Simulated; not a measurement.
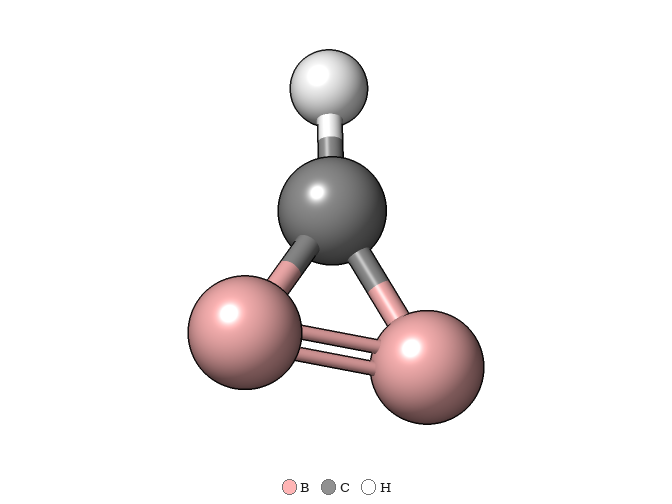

State: charge +1, singlet. Computed geometry: PBE0-D4/def2-TZVP optimisation. No frequency run is at hand to confirm it as a minimum. Method: RKS PBE0-D4/def2-TZVPP.

> Estimate the HOMO–LUMO gap.

5.05 eV.

> What is the HOMO energy (Kohn–Sham orbital)?

−16.24 eV.

Time and hardware: the PBE0-D4/def2-TZVPP run behind this (4 atoms in its input) took 0.7 s (wall time) on 2 threads of Arm Neoverse V1. The host was shared, and the program was a development build.
